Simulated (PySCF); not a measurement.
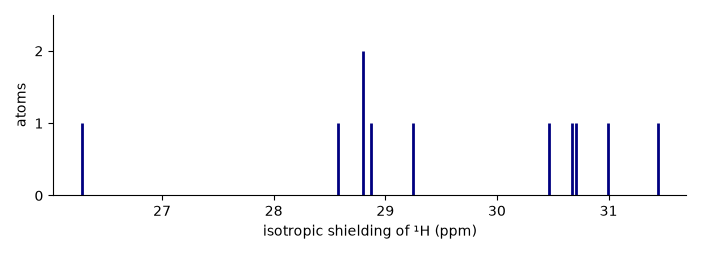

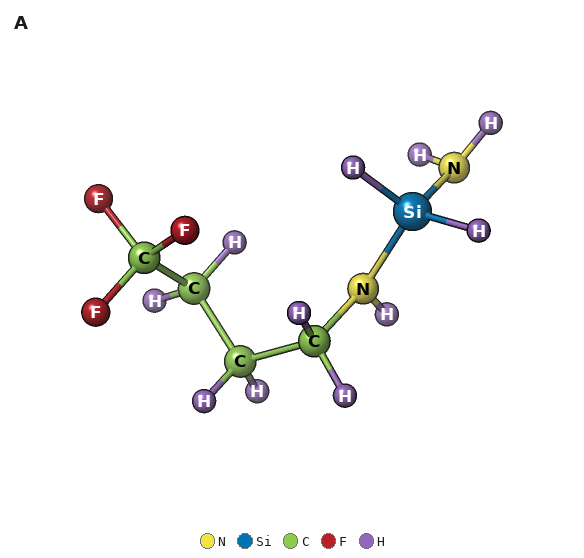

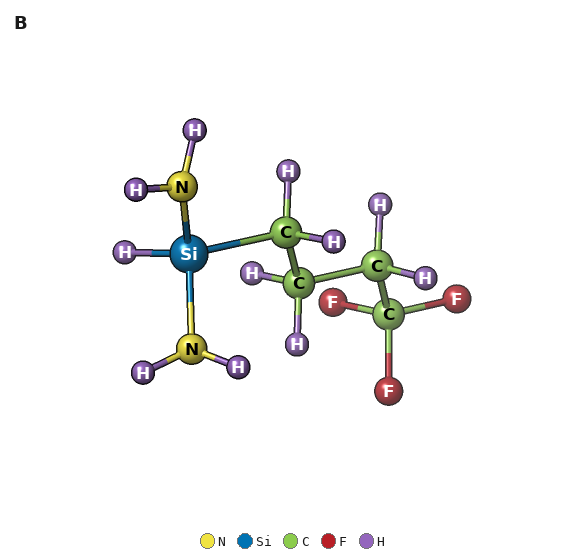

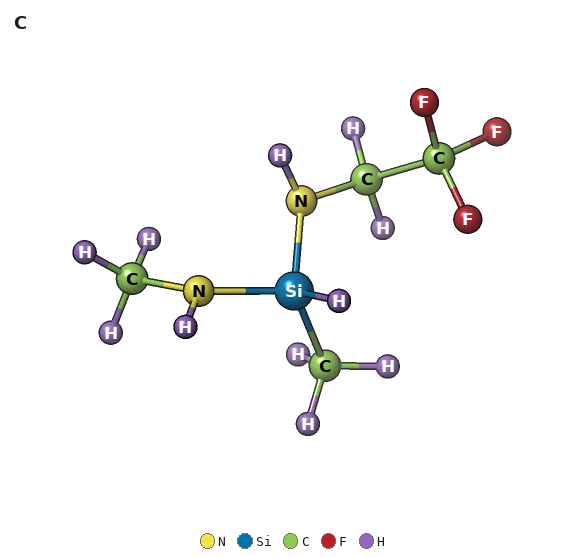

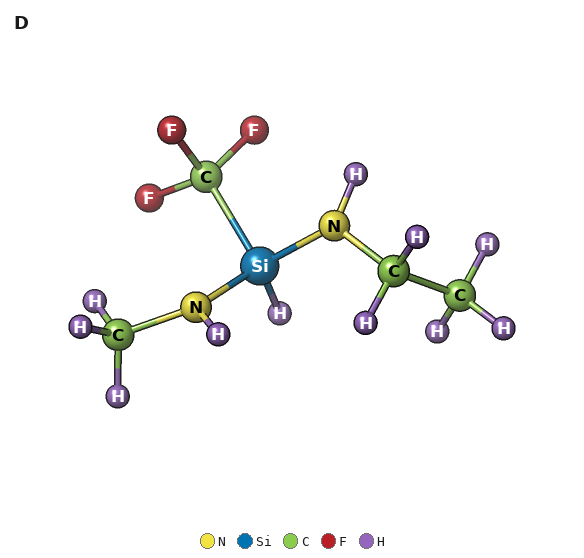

The sticks are computed shieldings of one of the molecules, for one fixed geometry (GFN2-xTB) with near-equal lines merged to their mean. Low shielding means a high chemical shift. Method: GIAO PBE0/pcSseg-1 NMR shielding, non-relativistic, gas phase (PySCF 2.14.0).

Match the spectrum to a structure.

Answer. D, `CCN[Si@@H](NC)C(F)(F)F`. Its 11 H atoms give lines at 26.28, 28.58, 28.80 (2 atoms), 28.87, 29.25, 30.46, 30.67, 30.71, 30.99, 31.44 ppm.

The geometry is semi-empirical. Around Si such bond lengths and angles can be off by a tenth of an ångström or more and by several degrees, and values that hang on the shape move with them.

Cost: 4 timed runs behind this (PBE0/pcSseg-1 NMR shielding; inputs of 21 atoms) took 47 to 58 s of wall time each, on one thread of Arm Neoverse V2. The hosts were shared with other jobs.
